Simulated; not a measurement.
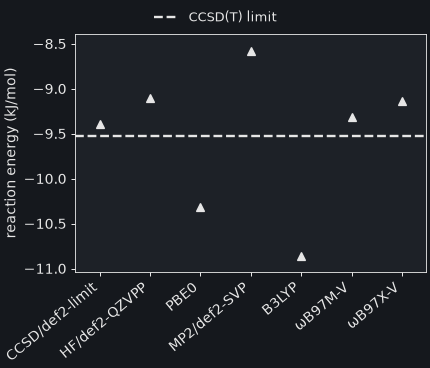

Electronic reaction energy of CH₇BClNSi (BN(C)[SiH2]Cl) + CH₇NSi (CN[SiH3]) → CH₈BNSi (BN(C)[SiH3]) + CH₆ClNSi (CN[SiH2]Cl) (SMILES in brackets) at several levels (functionals in def2-TZVPP unless a basis is named), isolated molecules at PBE0-D4 triple-zeta geometries, minima by their frequencies, no zero-point or thermal terms. The line is frozen-core CCSD(T) at the basis limit (MP2 extrapolated from triple and quadruple zeta, plus CCSD(T) less MP2 in a smaller set). No dispersion term is added to PBE0 and B3LYP. The distance of MP2/def2-SVP to the limit includes basis error.

Q: What range do the values span, the line included?

A: From −10.9 kJ/mol (B3LYP) to −8.6 kJ/mol (MP2/def2-SVP).

Q: What do zero-point energy and temperature add?

A: Zero-point change 1.0 kJ/mol; at 298.15 K and 1 bar the CCSD(T) limit plus thermal terms gives an enthalpy of reaction of −9.0 and a free energy of −8.4 kJ/mol (harmonic PBE0-D4 modes, ideal gas).

Note: one conformer of each flexible molecule.
